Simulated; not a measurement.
# Settings and their price: 60-degree dislocation dipole in a C-Si solid solution (shuffle set) (144 atoms)

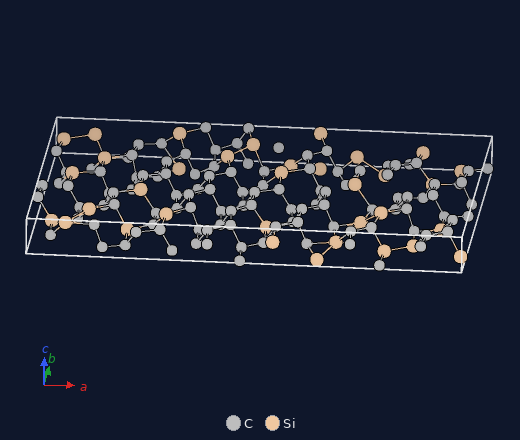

The cell (carbon light grey, silicon light orange). Bonds to atoms that aren't drawn are left out. Some periodic images of atoms are drawn too.

The cell holds 144 atoms: 112 C and 32 Si. Cell: a = 29.266 Å, b = 13.868 Å, c = 2.816 Å, α = 92.9°, β = 90.0°, γ = 85.0°. It derives from C and Si. Diamond-structure C lattice (a = 3.9826 Å, the value set for the mixture), x, y, z along [11-2], [111], [1-10], 6 x 2 x 1 period; two opposite 60-degree dislocations along z, half a cell apart on one glide plane, laid by the isotropic elastic field summed over images, cell tilted by half the Burgers vector; 32 of 144 C sites given to Si at random (lattice constant by Vegard's rule between C and Si); minimised with a classical potential.

Geometry: as built.

Reference run: Kohn-Sham DFT, PBE, PAW (set soft_2), plane waves, cutoff 420 eV, k-mesh 1×1×5, gaussian smearing of 0.05 eV.

```
r.m.s. force component                           : 1.002 eV/Å
pressure                                         : -2.29 GPa
spacing of highest filled and lowest empty level : 0.0128 eV
SCF cycles                                       : 20
time                                             : 8.8 min on 4 threads of Arm Neoverse N1, shared host
```

**Question.** The same geometry is run again with each of these changes. How far do the results move, and how long does each run take?
- functional LDA
- cutoff 200 eV
- support functions low
- cutoff 300 eV

Differences are against the plane-wave reference (Kohn-Sham DFT, PBE, PAW (set soft_2), plane waves), whose r.m.s. force component is 1.00 eV/Å. Energies are set beside the reference only for runs with its functional, potentials and electron count. The program adds a Pulay correction for the finite basis to its stress, so pressure follows the cutoff otherwise than in a code without one. Times are for 4 threads of Arm Neoverse N1, shared host. The reference's time includes the DOS, ELF and grids, which some other runs skip.

| run | Δ force, r.m.s. (meV/Å) | share of r.m.s. force (%) | Δ energy (meV/atom) | Δ pressure (GPa) | cycles | time | host memory (GiB) |
| --- | --- | --- | --- | --- | --- | --- | --- |
| reference | - | - | - | - | 20 | 8.8 min | 5.5 |
| functional LDA | 63.1 | 6.29 | - | -10.4 | 20 | 8.2 min | 5.4 |
| cutoff 200 eV | 411 | 41.0 | 1141 | 21.3 | 20 | 2.9 min | 2.5 |
| support functions low | 1.11 | 0.111 | -2.82 | -0.0143 | 16 | 9.5 min | 3.1 |
| cutoff 300 eV | 44.1 | 4.40 | 96.7 | -0.655 | 20 | 3.9 min | 3.9 |

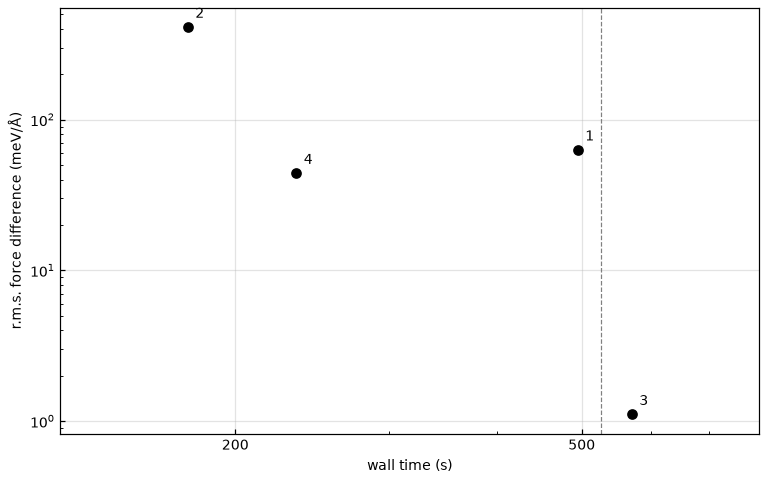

Force difference from the reference against wall time; the dashed line marks the reference's time. Points: 1 functional LDA; 2 cutoff 200 eV; 3 support functions low; 4 cutoff 300 eV.

The change to functional LDA moves the forces by 63 meV/Å r.m.s. (6.3 %). Among numerical settings the force difference runs from 1.1 meV/Å (support functions low) to 411 meV/Å (cutoff 200 eV). Differences between support functions and plane waves include what basis error the plane-wave run still has. The cell is under 6 Å thick along one periodic direction, so every atom has periodic images of itself close by, which move with it and show among its neighbours and in g(r).

[Logs are printed without paths, hosts, clocks, repeated set-up lines and the standing remarks that a program may print on its own settings, such as how far it seeks lower states.]

[Hosts, paths, dates, database ids (printed as entryN), source tags and the programs' standing remarks are cut or masked in the printed files.]
